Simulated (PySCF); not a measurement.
```yaml
atoms:
  - { symbol: C, position_ang: [-1.4305, 0.8758, -1.0049] }
  - { symbol: C, position_ang: [-0.4797, -0.1636, -0.4221] }
  - { symbol: C, position_ang: [-0.9775, -0.6991, 0.9159] }
  - { symbol: O, position_ang: [0.7772, 0.4460, -0.2426] }
  - { symbol: Si, position_ang: [2.2678, -0.1111, -0.4777] }
  - { symbol: Cl, position_ang: [3.3963, 1.4473, 0.0485] }
  - { symbol: H, position_ang: [-2.4013, 0.4296, -1.2010] }
  - { symbol: H, position_ang: [-1.0249, 1.2671, -1.9344] }
  - { symbol: H, position_ang: [-1.5482, 1.6985, -0.3045] }
  - { symbol: H, position_ang: [-0.3733, -0.9985, -1.1284] }
  - { symbol: H, position_ang: [-0.2715, -1.4245, 1.3130] }
  - { symbol: H, position_ang: [-1.0722, 0.1186, 1.6260] }
  - { symbol: H, position_ang: [-1.9453, -1.1770, 0.7915] }
  - { symbol: H, position_ang: [2.4972, -0.4450, -1.8819] }
  - { symbol: H, position_ang: [2.5814, -1.2561, 0.3751] }
```

Geometry: GFN2-xTB.

Method: PySCF 2.14.0, PBE0/def2-SVPD, SCF density, gas phase.

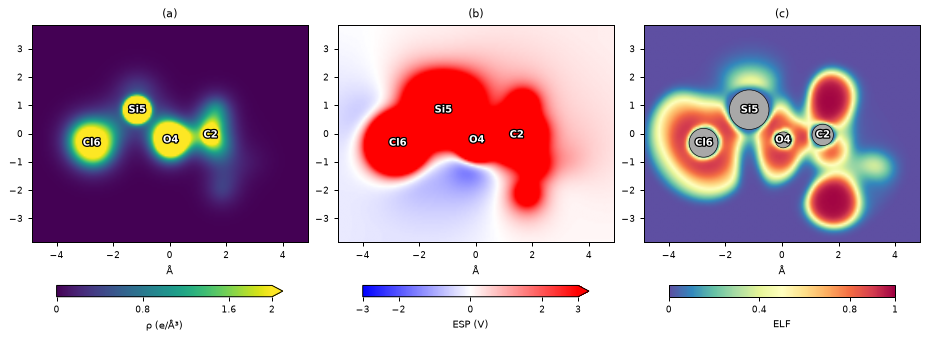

C3H9ClOSi (SMILES CC(C)O[SiH2]Cl). (a) electron density; (b) molecular electrostatic potential; (c) ELF on the plane of atoms C2, O4 and Si5. Grey discs cover the atomic cores in the ELF map.

> What does the map show?

- The plane passes through C, O, Si and Cl nuclei.
- C–O (1.41 Å): the density is about 2 e/Å³ at the midpoint, with its minimum of 1.7 e/Å³ about 0.5 Å from C; the ELF peaks at about 0.90 between the atoms: a polar covalent bond.
- Si–O (1.61 Å): ρ is about 1.2 e/Å³ halfway; the ELF peaks at about 0.85 between the atoms (a polar covalent bond).
- Si–Cl (1.99 Å): ρ at the midpoint is about 0.97 e/Å³; the ELF peaks at about 0.90 between the atoms (a polar covalent bond).
- The ELF also peaks beside Cl6 and O4, away from the bonds: lone-pair regions.
- Outside the dense part of the molecule the potential is most negative (−1.5 V) near O4.

Time and hardware: the TDDFT PBE0/def2-SVPD run behind this (15 atoms in its input) took 52 s of wall time on one thread (processor not recorded).
